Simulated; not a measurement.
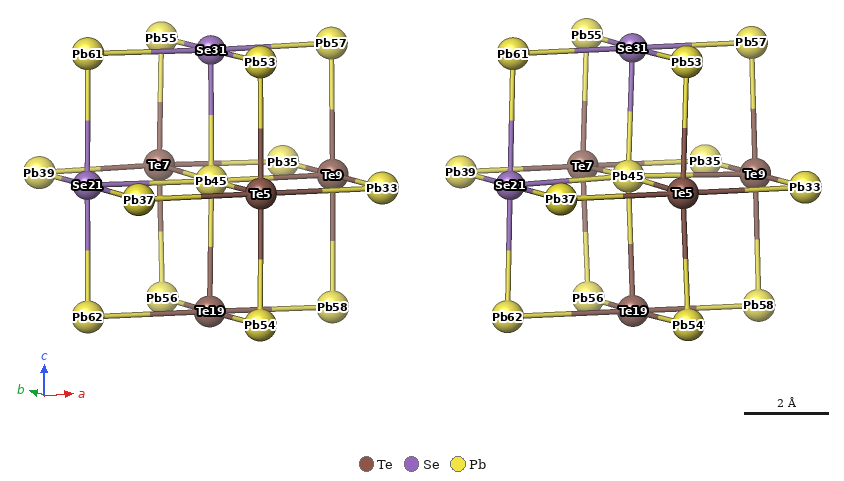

Two geometries of a crystal of Te$_{20}$Se$_{12}$Pb$_{32}$ (a generated structure, set up in P1), drawn at one scale. One is the start of a relaxation, the other its converged end. A ball-and-stick model of the atoms within 5.0 Å of the atom that moves most (axes of the cell of the calculation (origin shifted)), seen slightly off an axis.

These are results of DFT, PBEsol, PAW, plane waves, not measurements. (plane-wave cutoff 420 eV; k-point mesh 1 × 1 × 1; mesh shifted by (0.25, 0.25, 0.25); no spin polarisation; cell relaxed at fixed shape; force threshold 0.03 eV/Å; at most 80 steps)

Q: Which of the two is the end point?

A: The right one is the relaxed one. Pb45 moves most relative to the cell: 0.18 Å along [−3 0 2]. By element the largest moves are Pb 0.18 Å, Se 0.06 Å, Te 0.05 Å. The drawn cell changes as follows: a = b = c 12.622 → 12.650 Å (+0.2 %); the volume changes by +0.7 %. Some distances before and after: Se21–Pb45 3.199 → 3.047 Å, Te9–Pb45 3.136 → 3.280 Å, Te19–Pb45 3.137 → 3.249 Å, Te7–Pb55 3.057 → 3.160 Å. Among the angles between lasting bonds that change: Te9–Pb45–Te19 91.0° → 86.4°, Se21–Pb45–Se31 89.1° → 93.8°, Te5–Pb45–Te7 178.3° → 174.6°. The space group stays P1 (No. 1). The energy falls by 10.4 meV per atom in 3 geometry steps. The largest force component goes from 0.45 to 0.022 eV/Å. Pressure: 0.44 GPa at the start and 0.01 GPa at the end. The run took 6 s on 1 × NVIDIA GB200 with 8 threads of Arm Neoverse-V2, peak memory 2.2 GiB.
